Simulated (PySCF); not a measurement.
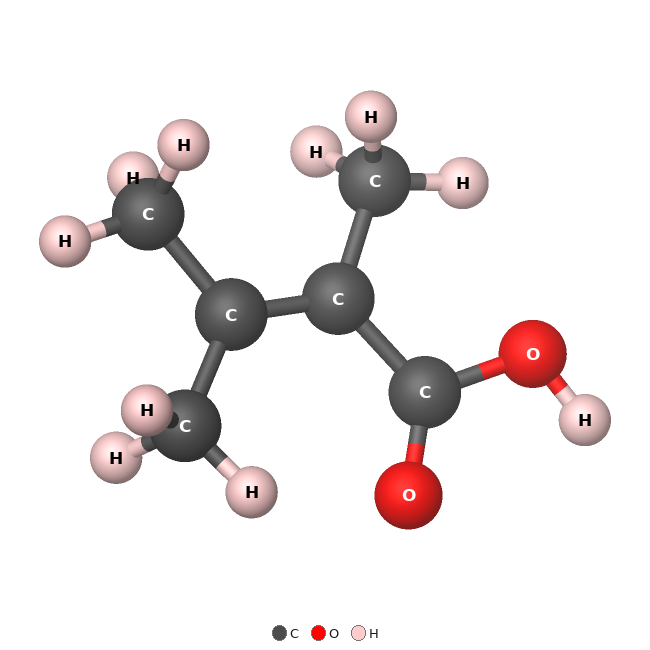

Geometry: an end point of a reaction path computed with GFN2-xTB. Properties computed with PBE0/pcSseg-1, gas phase (PySCF 2.14.0).

> Estimate the LUMO energy (Kohn–Sham orbital).

−0.99 eV.

> Estimate the HOMO energy (Kohn–Sham orbital).

−7.11 eV.

> Give the dipole moment at this level.

1.92 D.

The PBE0/pcSseg-1 NMR shielding run behind this (18 atoms in its input) needed 22 s of wall time on one thread of Arm Neoverse V2, with a peak memory of 0.85 GiB. The host was shared with other jobs, which can slow a run.
